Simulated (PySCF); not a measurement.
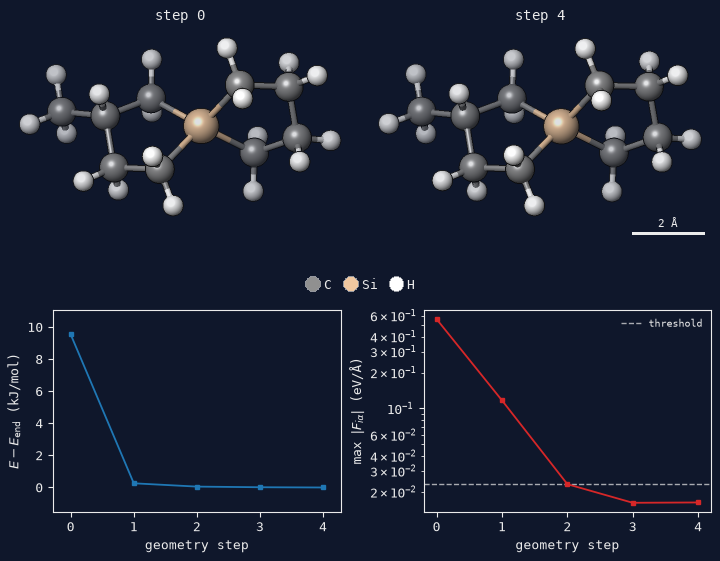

First and last geometry of a relaxation of C$_{9}$H$_{18}$Si, with the history of the run. Style: ball-and-stick. Shown at a tilt.

The start comes from GFN2-xTB.

Level of theory: PBE0-D3(BJ)/def2-SVP geometry optimisation, gas phase in PySCF 2.14.0, density-fitted response routines. 

Question: What do the curves and the structures tell?

Answer: It converged. The largest moves after the best rigid fit, 0.074 Å, are those of H atoms. By element the largest moves are H 0.074 Å, C 0.034 Å, Si 0.013 Å. Some distances before and after: C–H 1.092 → 1.106 Å, C–C 1.528 → 1.537 Å, C–Si 1.908 → 1.901 Å. Bond angles that change, for instance: C–C–H 110.9° → 113.0°. After 4 geometry steps the energy has fallen by 9.54 kJ/mol. The largest force component goes from 0.56 to 0.016 eV/Å. The run took about 3 core-minutes on a shared host.
